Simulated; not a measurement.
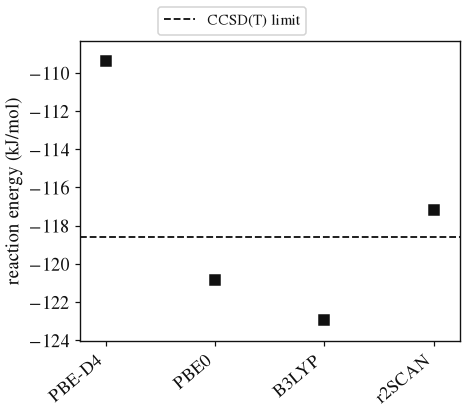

Electronic reaction energy of CH₆BNOSe (NCB(O)[SeH]) + H₂ ([H][H]) → CH₅BOSe (CB(O)[SeH]) + NH₃ (N) (SMILES in brackets) at several levels (functionals in def2-TZVPP unless a basis is named), isolated molecules at PBE0-D4 triple-zeta geometries, minima by their frequencies, no zero-point or thermal terms. The line is frozen-core CCSD(T) at the basis limit (MP2 extrapolated from triple and quadruple zeta, plus CCSD(T) less MP2 in a smaller set). No dispersion term is added to PBE0, B3LYP and r2SCAN.

Q: Which level comes closest to the line (CCSD(T) limit), and which misses most?

A: Closest r2SCAN (−117.2 kJ/mol), against −118.6 kJ/mol; farthest PBE-D4 (−109.4 kJ/mol).

Q: Give the values.

A:
| level | kJ/mol | less CCSD(T) limit |
| --- | --- | --- |
| PBE-D4 | −109.4 | 9.2 |
| PBE0 | −120.8 | −2.2 |
| B3LYP | −123.0 | −4.4 |
| r2SCAN | −117.2 | 1.5 |
| CCSD(T) limit | −118.6 | 0.0 |

Caveats: no scalar relativity up to krypton; outer-core shells are correlated without core-valence functions, which makes the correlated values less sure; one conformer of each flexible molecule.
